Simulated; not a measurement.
**HSO−: an energy map over angle O1–S2–H3 and change of the bonds S2–O1, S2–H3, all alike**

A grid of calculations on HOS, SMILES [O-]S, charge −1, to see where the energy is lowest and how it rises around there.

Method: RKS wB97X-V/def2-TZVPD; program: unnamed code.

**1. The starting structure**

3 atoms, charge -1, spin multiplicity 1.

Atoms are counted from 1 here; the program's logs count them from 0.

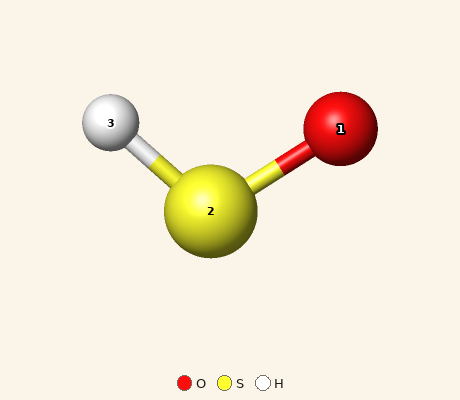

Start geometry, drawn with oxygen red, sulfur yellow, hydrogen white; atoms are numbered from 1 in the order of the file.

As a file:

```xyz
3
HOS
O    -0.0330    1.2840    0.1250
S    -0.4920   -0.2117   -0.2917
H     0.5250   -1.0724    0.1667
```

**2. Geometry optimisation**

The input, input.yaml:

```yaml
crystal:
  periodic: [false, false, false]
  atoms:
    - { symbol: O, position_ang: [-0.033022, 1.284025, 0.125002] }
    - { symbol: S, position_ang: [-0.491987, -0.211664, -0.291716] }
    - { symbol: H, position_ang: [0.525009, -1.072361, 0.166714] }
total_charge: -1
basis:
  gaussian: { orbitals: def2-TZVPD }
hamiltonian:
  xc: { name: wB97X-V }
output:
  forces: true
relax:
  f_tol: 0.003
  max_steps: 120
```

Started as:

```
$ dft run input.yaml --threads 1 --pin off --max-ram 2560MiB --backend cpu --events-out ev --progress --plain --runs-dir out
```

Output (excerpt; [...] marks lines left out):

```text
Warning: RAYON_NUM_THREADS=1 ignored (pool sized by the plan → 1); use --threads N
[...]
Functional definition: wB97X-V
[...]
      + integral(e_c_pw_opposite_spin*poly(b97_u_opposite, cos0, cos1)) + vv10(b, c)
531 factors; their error is unknown
179 factors; integrals over basis functions are off by at most 5.0e-6 eV
[...]
mean field -12897.18791538 eV, -473.9629138624 hartree, gradient 5.8e-5 eV, S^2 0.000000; 0 other end points of the search recorded, 0 dependent functions left out
[...]
reference -12897.18791322 eV, -473.9629137829 hartree; 13, 13 occupied and 82, 82 virtual orbitals, 531 factors
relax step   1: F+E_penalty+E_count = -12897.18791538 eV  Δ(F+E_penalty+E_count) = +0.000e0 eV  max|allowed force component| = 1.306e0 eV/Å  Δτ_max = 0.0000 Å  (31 SCF iters, accepted)
[...]
relax step   5: F+E_penalty+E_count = -12897.23772179 eV  Δ(F+E_penalty+E_count) = +8.831e-6 eV  max|allowed force component| = 2.412e-2 eV/Å  Δτ_max = 0.0016 Å  (30 SCF iters, rejected (line search))
[...]
relax step   6: F+E_penalty+E_count = -12897.23774155 eV  Δ(F+E_penalty+E_count) = -1.093e-5 eV  max|allowed force component| = 1.924e-3 eV/Å  Δτ_max = 0.0008 Å  (27 SCF iters, accepted)
531 factors; their error is unknown
179 factors; integrals over basis functions are off by at most 4.5e-6 eV
[...]
mean field -12897.23774155 eV, -473.9647449403 hartree, gradient 7.6e-5 eV, S^2 0.000000; 1 other end points of the search recorded, 0 dependent functions left out
[...]
reference -12897.23773942 eV, -473.9647448621 hartree; 13, 13 occupied and 82, 82 virtual orbitals, 531 factors
Total energy: -12897.23773942 eV, -473.9647448621 hartree
Atom 0 at    -0.031516     1.246368     0.121629 Å, force    -0.000836     0.001097    -0.000334 eV/Å
Atom 1 at    -0.479718    -0.204803    -0.284265 Å, force     0.000600     0.000827     0.000419 eV/Å
Atom 2 at     0.511234    -1.041565     0.162636 Å, force     0.000236    -0.001924    -0.000085 eV/Å
Dipole moment:     0.003885    -0.361883    -0.038185 e Å
```

It took 30 s on 1 thread of Arm Neoverse V2, shared host; peak memory 0.17 GiB.

The steps of the relaxation:

| step | energy from step 1 (eV) | largest force component (eV/Å) |
| --- | --- | --- |
| 1 | 0.0000 | 1.3061 |
| 2 | -0.0339 | 0.8172 |
| 3 | -0.0496 | 0.0640 |
| 4 | -0.0498 | 0.0150 |
| 5 | -0.0498 | 0.0241 |
| 6 | -0.0498 | 0.0019 |

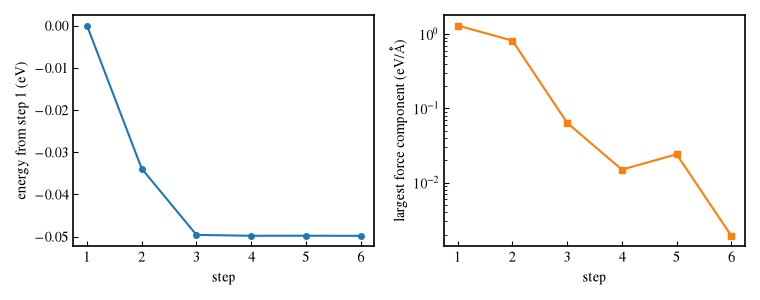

Energy and force, step by step.

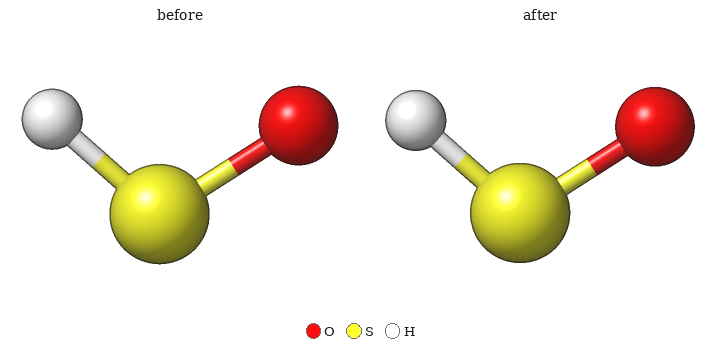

The geometry before (left) and after (right).

Bonds that changed most:

| bond | before (Å) | after (Å) | change (Å) |
| --- | --- | --- | --- |
| O1–S2 | 1.619 | 1.572 | -0.047 |
| S2–H3 | 1.409 | 1.372 | -0.037 |

**3. Setting up the map**

The axes are (1) angle O1–S2–H3: 9 values from 60.8 to 150.8 °; (2) change of the bonds S2–O1, S2–H3, all alike: 9 values from −0.162 to 0.250 Å.

Nothing else is relaxed (all other coordinates rigid). Energies count from the relaxed molecule at the same level. Points are written as (first, second).

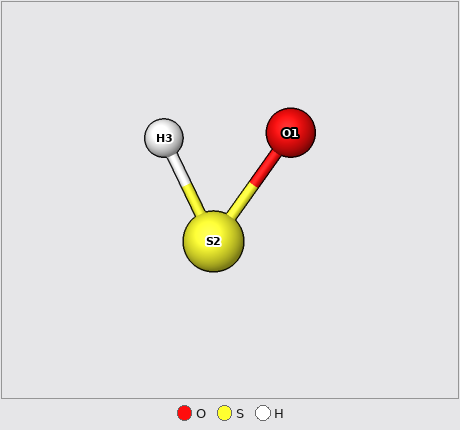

The geometry at (60.8°, −0.162 Å).

Of the runs on the grid, 3 are shown in the steps below; the others differ only in the two coordinates.

**4. Grid point (60.8°, −0.162 Å)**

The input, input.yaml:

```yaml
crystal:
  periodic: [false, false, false]
  atoms:
    - { symbol: O, position_ang: [0.340569, 0.796929, 0.27437] }
    - { symbol: S, position_ang: [-0.479718, -0.204803, -0.284265] }
    - { symbol: H, position_ang: [0.559799, -0.522457, 0.246917] }
total_charge: -1
basis:
  gaussian: { orbitals: def2-TZVPD }
hamiltonian:
  xc: { name: wB97X-V }
output:
  forces: true
```

Started as:

```
$ dft run input.yaml --threads 1 --pin off --max-ram 2560MiB --backend cpu --events-out ev --progress --plain --runs-dir out
```

Output (excerpt; [...] marks lines left out):

```text
Warning: RAYON_NUM_THREADS=1 ignored (pool sized by the plan → 1); use --threads N
[...]
Functional definition: wB97X-V
[...]
      + integral(e_c_pw_opposite_spin*poly(b97_u_opposite, cos0, cos1)) + vv10(b, c)
531 factors; their error is unknown
145 factors; integrals over basis functions are off by at most 3.9e-5 eV
[...]
mean field -12893.31640514 eV, -473.8206384850 hartree, gradient 3.6e-5 eV, S^2 0.000000; 0 other end points of the search recorded, 0 dependent functions left out
[...]
reference -12893.31640326 eV, -473.8206384162 hartree; 13, 13 occupied and 82, 82 virtual orbitals, 531 factors
Total energy: -12893.31640326 eV, -473.8206384162 hartree
Atom 0 at     0.340569     0.796929     0.274370 Å, force     6.729032    13.844677     5.209324 eV/Å
Atom 1 at    -0.479718    -0.204803    -0.284265 Å, force   -11.083602    -8.073561    -6.939936 eV/Å
Atom 2 at     0.559799    -0.522457     0.246917 Å, force     4.354570    -5.771117     1.730612 eV/Å
Dipole moment:     0.110500    -0.024543     0.057491 e Å
```

It took 4.7 s on 1 thread of Arm Neoverse V2, shared host; peak memory 0.15 GiB.

That is 378 kJ/mol from the zero.

**5. Point (128.3°, 0.044 Å)**

The input, input.yaml:

```yaml
crystal:
  periodic: [false, false, false]
  atoms:
    - { symbol: O, position_ang: [-0.29005, 1.375635, -0.004881] }
    - { symbol: S, position_ang: [-0.479718, -0.204803, -0.284265] }
    - { symbol: H, position_ang: [0.384909, -1.269012, 0.068456] }
total_charge: -1
basis:
  gaussian: { orbitals: def2-TZVPD }
hamiltonian:
  xc: { name: wB97X-V }
output:
  forces: true
```

Started as:

```
$ dft run input.yaml --threads 1 --pin off --max-ram 2560MiB --backend cpu --events-out ev --progress --plain --runs-dir out
```

Output (excerpt; [...] marks lines left out):

```text
Warning: RAYON_NUM_THREADS=1 ignored (pool sized by the plan → 1); use --threads N
[...]
Functional definition: wB97X-V
[...]
      + integral(e_c_pw_opposite_spin*poly(b97_u_opposite, cos0, cos1)) + vv10(b, c)
531 factors; their error is unknown
146 factors; integrals over basis functions are off by at most 2.7e-5 eV
[...]
mean field -12896.72897995 eV, -473.9460482963 hartree, gradient 4.2e-5 eV, S^2 0.000000; 0 other end points of the search recorded, 0 dependent functions left out
[...]
reference -12896.72897775 eV, -473.9460482155 hartree; 13, 13 occupied and 82, 82 virtual orbitals, 531 factors
Total energy: -12896.72897775 eV, -473.9460482155 hartree
Atom 0 at    -0.290050     1.375635    -0.004881 Å, force     1.017778    -1.674104     0.368269 eV/Å
Atom 1 at    -0.479718    -0.204803    -0.284265 Å, force    -1.664019     0.241899    -0.879986 eV/Å
Atom 2 at     0.384909    -1.269012     0.068456 Å, force     0.646241     1.432205     0.511718 eV/Å
Dipole moment:     0.049369    -0.355818    -0.012720 e Å
```

It took 4.8 s on 1 thread of Arm Neoverse V2, shared host; peak memory 0.15 GiB.

That is 49 kJ/mol from the zero.

**6. Grid point (105.8°, −0.007 Å)**

The input, input.yaml:

```yaml
crystal:
  periodic: [false, false, false]
  atoms:
    - { symbol: O, position_ang: [-0.033486, 1.239895, 0.119834] }
    - { symbol: S, position_ang: [-0.479718, -0.204803, -0.284265] }
    - { symbol: H, position_ang: [0.506191, -1.037274, 0.160366] }
total_charge: -1
basis:
  gaussian: { orbitals: def2-TZVPD }
hamiltonian:
  xc: { name: wB97X-V }
output:
  forces: true
```

Started as:

```
$ dft run input.yaml --threads 1 --pin off --max-ram 2560MiB --backend cpu --events-out ev --progress --plain --runs-dir out
```

Output (excerpt; [...] marks lines left out):

```text
Warning: RAYON_NUM_THREADS=1 ignored (pool sized by the plan → 1); use --threads N
[...]
Functional definition: wB97X-V
[...]
      + integral(e_c_pw_opposite_spin*poly(b97_u_opposite, cos0, cos1)) + vv10(b, c)
531 factors; their error is unknown
146 factors; integrals over basis functions are off by at most 4.1e-5 eV
[...]
mean field -12897.23629320 eV, -473.9646917142 hartree, gradient 4.8e-5 eV, S^2 0.000000; 0 other end points of the search recorded, 0 dependent functions left out
[...]
reference -12897.23629107 eV, -473.9646916362 hartree; 13, 13 occupied and 82, 82 virtual orbitals, 531 factors
Total energy: -12897.23629107 eV, -473.9646916362 hartree
Atom 0 at    -0.033486     1.239895     0.119834 Å, force     0.064431     0.231073     0.060851 eV/Å
Atom 1 at    -0.479718    -0.204803    -0.284265 Å, force    -0.180780    -0.122663    -0.112190 eV/Å
Atom 2 at     0.506191    -1.037274     0.160366 Å, force     0.116349    -0.108409     0.051339 eV/Å
Dipole moment:     0.007683    -0.354737    -0.035319 e Å
```

Run time: 4.2 s. Hardware: 1 thread of Arm Neoverse V2, shared host; peak memory 0.15 GiB.

On the map this point reads 0.14 kJ/mol.

**7. The map**

81 points were computed. Energies in kJ/mol, from the relaxed molecule at the same level:

```
change of the bonds S2–O1, S2–H3, all alike (Å) ↓, angle O1–S2–H3 (°) →  60.8  72.1  83.3  94.6  105.8  117.1  128.3  139.6  150.8
                                                                  0.250   217   182   142   119    113    124    150    190    242
                                                                  0.199   195   154   110    84     78     89    117    159    215
                                                                  0.147   179   131    83    54     46     58     87    133    192
                                                                  0.096   171   117    63    31     22     33     64    112    176
                                                                  0.044   175   112    52    16      5     17     49    100    167
                                                                 −0.007   192   120    53    13      0     12     45     98    170
                                                                 −0.059   228   145    71    26     11     22     56    112    187
                                                                 −0.110   287   193   111    60     42     52     87    145    222
                                                                 −0.162   378   271   180   123    101    109    145    204    285
```

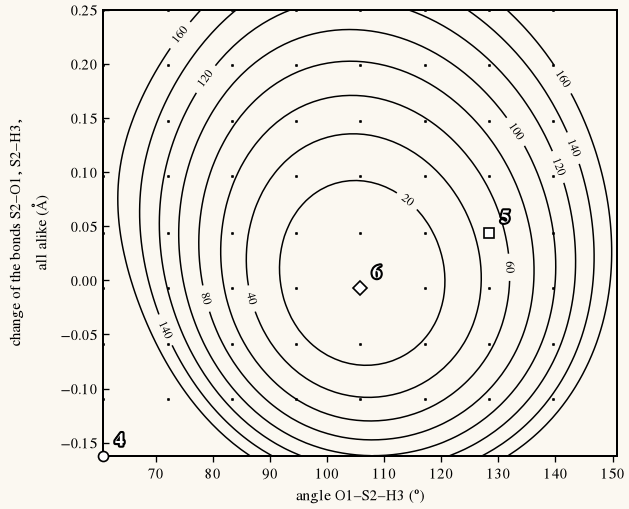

The map; numbers mark the steps of this session that print a point's run. The picture shows contour lines labelled in kJ/mol, dots at the grid points.

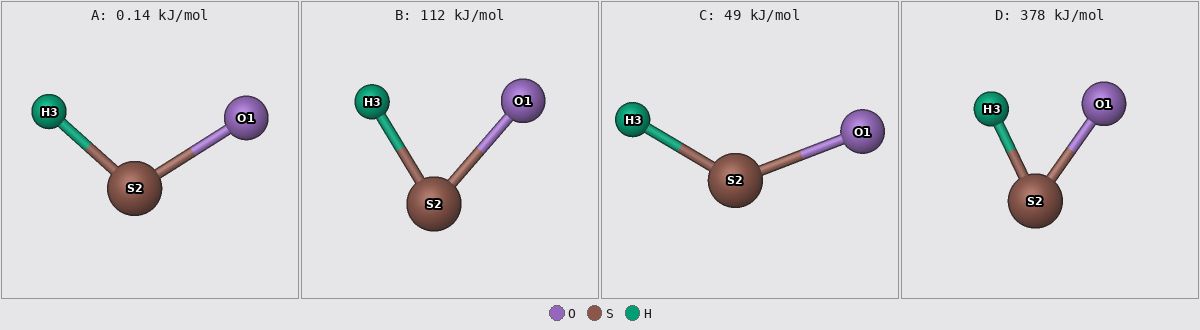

Structures on the grid, at one scale: A at (105.8°, −0.007 Å); B at (72.1°, 0.044 Å); C at (128.3°, 0.044 Å); D at (60.8°, −0.162 Å).

On the same grid, largest force on an atom (eV/Å):

```csv
"change of the bonds S2–O1, S2–H3, all alike (Å) ↓, angle O1–S2–H3 (°) →",60.8,72.1,83.3,94.6,105.8,117.1,128.3,139.6,150.8
0.250,5.0,6.5,6.4,5.6,4.5,4.4,4.4,4.2,4.0
0.199,4.4,6.0,6.0,5.2,4.0,4.1,4.0,3.9,3.7
0.147,3.5,5.3,5.3,4.6,3.4,3.5,3.5,3.5,3.4
0.096,2.6,4.3,4.4,3.7,2.5,2.7,2.9,2.9,4.1
0.044,3.6,3.0,3.1,2.5,1.3,1.7,2.0,3.5,5.0
−0.007,5.7,4.3,2.6,1.2,0.2,1.6,3.1,4.6,6.0
−0.059,8.3,6.6,4.7,3.2,2.4,3.5,4.8,6.2,7.4
−0.110,11.7,9.8,7.7,6.2,5.3,6.1,7.1,8.2,9.1
−0.162,16.3,14.0,11.8,10.2,9.2,9.6,10.2,10.9,11.4
```

**8. Outcome**

| quantity | value |
| --- | --- |
| lowest point | (105.8°, −0.007 Å), 0.14 kJ/mol |
| highest computed point | (60.8°, −0.162 Å), 378 kJ/mol above the lowest |
| largest force on an atom (eV/Å) | 0.2 at (105.8°, −0.007 Å) to 16.3 at (60.8°, −0.162 Å); 0.2 at the lowest point |
| time for the whole task | 6.8 min on 1 thread, shared host |

The lowest computed point is at (105.8°, −0.007 Å), 0.14 kJ/mol from the relaxed molecule at the same level. The grid is coarse, so the true minimum lies between grid points and may sit elsewhere than the lowest one. No other kind of well shows on this grid. The highest computed point, (60.8°, −0.162 Å), lies 378 kJ/mol above the lowest. Round the minimum the two coordinates are nearly uncoupled.
